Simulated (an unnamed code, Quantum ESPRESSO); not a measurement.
# H-GeGe-H chair, 1 layer: the energy at a withheld member of a series

**Set-up.** Quantum ESPRESSO 7.5, PBE, GBRV ultrasoft. Cell and atoms are first relaxed; each strained cell is then held and the atoms relax in it. A periodic run with 15 Å of vacuum in the starting cell gives the vacuum levels, and bands follow along a path. The series steps biaxial strain. Energies count from the lowest.

| biaxial strain | energy (eV) |
| --- | --- |
| -4 % | 0.0937 |
| -3 % | 0.0522 |
| -2 % | 0.0232 |
| -1 % | 0.0061 |
| 0 % | 0.0000 |
| 2 % | 0.0180 |
| 3 % | 0.0406 |
| 4 % | 0.0713 |

One more run was made and is withheld. What is the energy at 1 %?

**Worked estimate.** The rows at 0 % and 2 % give a slope of (0.0180 − (0.0000))/(2 − (0)) = 0.009, so a straight line gives 0.0090 eV. A parabola through these and the row at -1 % gives 0.0040 eV.

**Check.** 0.0042 eV. The line misses by +0.0048 and the parabola by −0.0002 eV. The parabola does better.

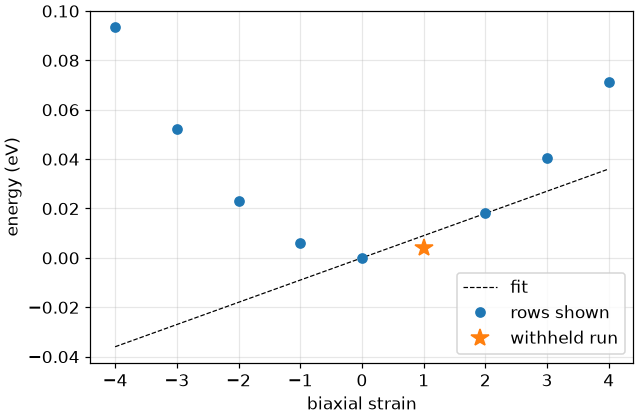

The rows shown, the fit and the withheld run.

Caveats: Semilocal gaps are too small; the 1×1 cell can't ripple over many cells under compression as a free sheet would. No spin-orbit coupling.

Wall times in the study that this comes from, which may hold more runs than are used here (PBE, GeH, 4 atoms), all on 4 MPI ranks of Arm Neoverse V1, shared host:

| program | run | k-mesh | cutoff | runs | wall time |
| --- | --- | --- | --- | --- | --- |
| Quantum ESPRESSO's pw.x | relaxation of atoms | 12×12×1 | 50 Ry | 9 | 26 s to 2.5 min each |
| Quantum ESPRESSO's pw.x | SCF | 12×12×1 | 40 Ry | 9 | 15 to 20 s each |
| Quantum ESPRESSO's pp.x | post-processing | – | – | 9 | 0.9 to 0.91 s each |
| Quantum ESPRESSO's pw.x | bands at fixed density | – | 40 Ry | 9 | 13 to 17 s each |

Each time is that of one step. Some steps read the files of earlier runs, which need not all be listed here.
